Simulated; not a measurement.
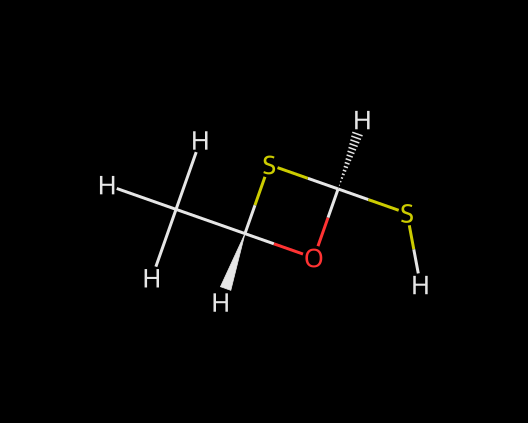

Structural formula above. The computed structure is the end point of a PBE0-D4/def2-TZVP optimisation. No frequency run is at hand to confirm it as a minimum.

Describe the 3D structure.

The molecule is C₃H₆OS₂. SMILES: `C[C@H]1O[C@H](S)S1`. Independent rings (smallest set): 1 of 4 members. Among its groups: ether, thiol, thioether. This geometry has C1 symmetry. Coordination, clear cases only: 1 C tetrahedral; 1 O bent; 2 S bent.

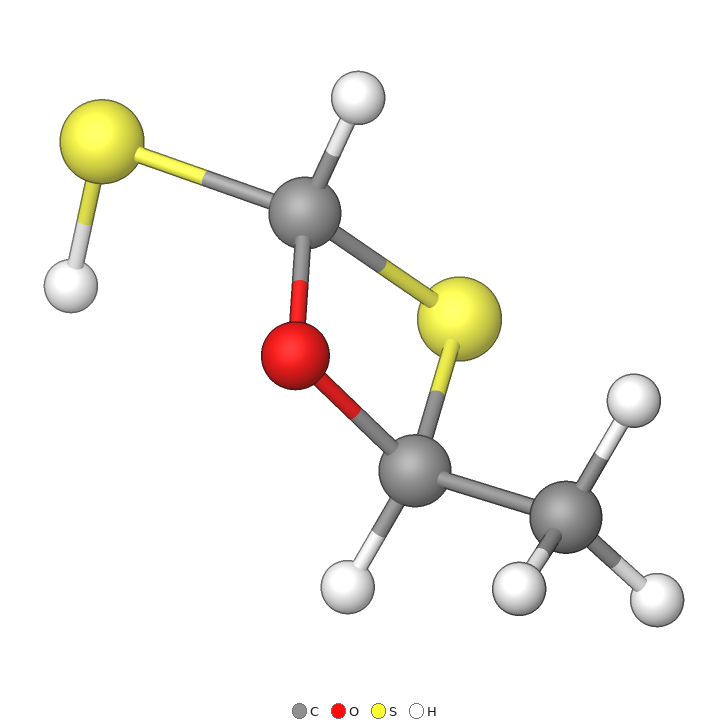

The PBE0-D4/def2-TZVP relaxation behind this (12 atoms in its input) took 12 s of wall time on one NVIDIA H100 GPU, with 2 threads of AMD EPYC 7R13. The host and GPU were shared, and the program was a development build.
